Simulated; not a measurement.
# Structure: Honeycomb BAs 4 layers

Honeycomb BAs 4 layers; a = 3.370 Å in the plane. Cell and atoms were relaxed with PBE with D3(BJ) dispersion.

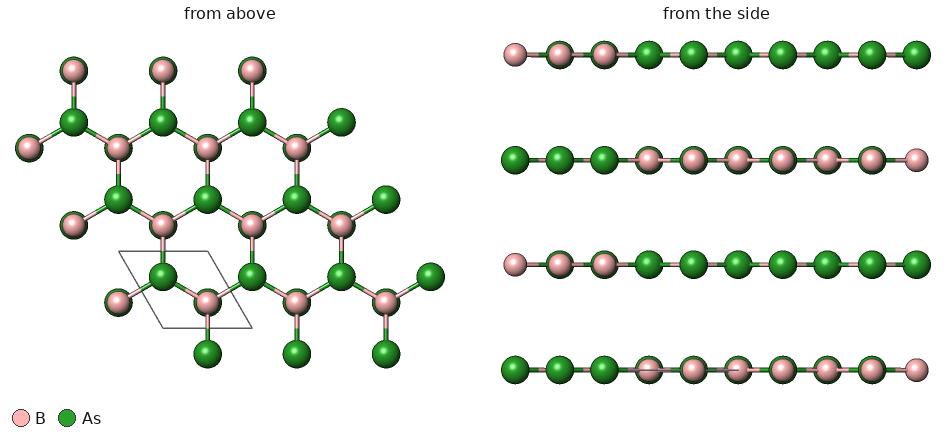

Four layers lie on one another. The gap between them, from the highest nuclei of one to the lowest of the next, measures 3.95 or 3.98 Å, and no bonds cross it. The closest atoms on its two sides are 3.98 Å apart. Each B has three As neighbours, 1.95 Å away, in a flat triangle. Each As has three B neighbours, 1.95 Å away, in a flat triangle.

The run (cell relaxation, PBE-D3(BJ), BAs, 8 atoms, k-mesh 12×12×1, cutoff 420 eV) took 3.7 min on 2 threads of Arm Neoverse V1, shared host.
